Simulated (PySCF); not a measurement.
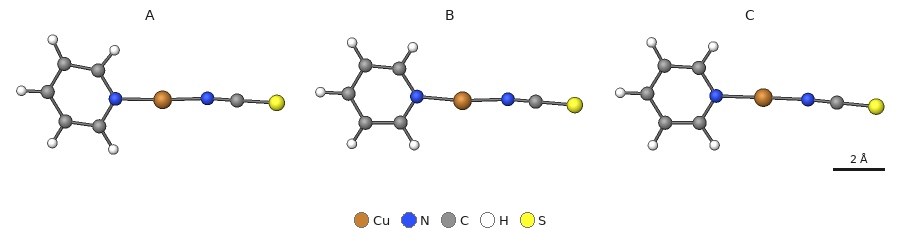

3 geometries from one relaxation of C₆H₅CuN₂S, in shuffled order. Style: ball-and-stick. Shown at a tilt.

The start comes from GFN2-xTB. Its atoms were then displaced at random by about 0.03 Å.

Theory: PBE0-D3(BJ)/def2-SVP geometry optimisation, gas phase in PySCF 2.14.0, density-fitted response routines. 

Order the frames from highest to lowest energy.

Answer. B, A, C. They are steps 0, 2, 10, at +0.548 eV, +0.425 eV relative to the last. The atom that moves furthest after the best rigid fit is the Cu atom (0.15 Å). Largest moves by element: Cu 0.15 Å, S 0.10 Å, C 0.09 Å, H 0.08 Å, N 0.04 Å. Among the contacts that change: C–N 1.132 → 1.186 Å, C–H 1.141 → 1.092 Å, Cu–N 1.860 → 1.903 Å, C–C 1.353 → 1.393 Å. Among the angles between lasting bonds that change: N–Cu–N 171.3° → 179.2°, C–C–H 117.2° → 121.4°, Cu–N–C 171.8° → 175.9°. After 10 geometry steps the energy has fallen by 0.548 eV. The run took 6.4 min on 2 threads of Intel(R) Xeon(R) Processor @ 2.50GHz, with other jobs on the host.
